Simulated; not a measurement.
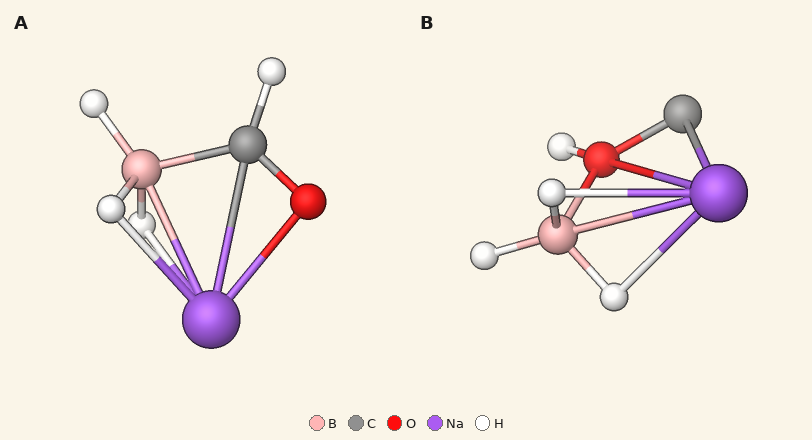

2 stationary structures of one formula. Geometries: PBE0-D4/def2-TZVP. Electronic energies: RHF-CCSD(T) (frozen core)/def2-TZVPP, without zero-point energy. No frequency run is at hand to confirm each as a minimum. Each is one conformer, not always the lowest.

### Rank them by energy, lowest first.

A is lowest (Cs); B lies 481.2 kJ/mol above it (Cs).

Give E(B) − E(A) in kJ/mol at these levels too: PBE0-D4/def2-TZVPP; ωB97M-V/def2-TZVPP; B3LYP-D4/def2-TZVPP; PBE-D4/def2-TZVPP; RHF-CCSD(T) (frozen core)/def2-TZVPP; r2SCAN-D4/def2-TZVPP; PBE0-D4/def2-TZVP.

```csv
level,E(B) − E(A) (kJ/mol)
PBE0-D4/def2-TZVPP,+493.7
ωB97M-V/def2-TZVPP,+473.6
B3LYP-D4/def2-TZVPP,+475.8
PBE-D4/def2-TZVPP,+485.1
RHF-CCSD(T) (frozen core)/def2-TZVPP,+481.2
r2SCAN-D4/def2-TZVPP,+501.1
PBE0-D4/def2-TZVP,+495.9
```

Run times: 14 timed runs behind this (inputs of 8 atoms) needed 2.3 to 70 s of wall time each (median 5.1 s), on 2 threads of Arm Neoverse V2. The hosts were shared with other jobs. The program was a development build.
